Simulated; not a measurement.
# Layer-resolved density of states of CrCl₃ monolayer

The density of states of CrCl₃ monolayer, projected onto the atoms of each layer (r²SCAN-D4, 12 × 12 k-points in the plane). Symbols along the top name the layers, the dashed line is the valence edge. The brightest or darkest 1 % of values share one colour.

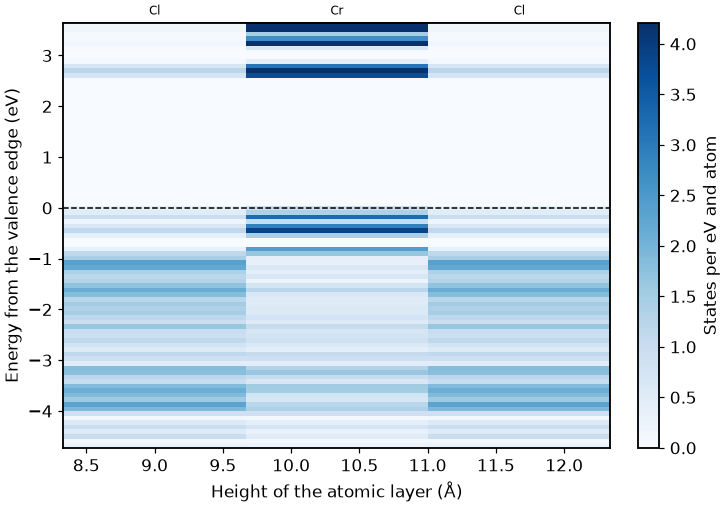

On this mesh of k-points the gap is 2.60 eV, and no layer has states in it. In the top 1 eV of the valence band the Cr layer at 10.3 Å has the most states per atom (1.61 per eV), in the lowest 1 eV of the conduction band the Cr layer at 10.3 Å (2.53). Only some of the empty bands were computed, so the map stops below the last of them and may lack states near its top. Whether such a sheet can be made isn't tested here.

Measured cost: 1.8 min on 4 threads of Intel Xeon Platinum 8488C (Sapphire Rapids), shared host (SCF, bands and DOS, r2SCAN-D4, spin-polarised, CrCl3, 8 atoms, k-mesh 12×12×1, cutoff 500 eV).
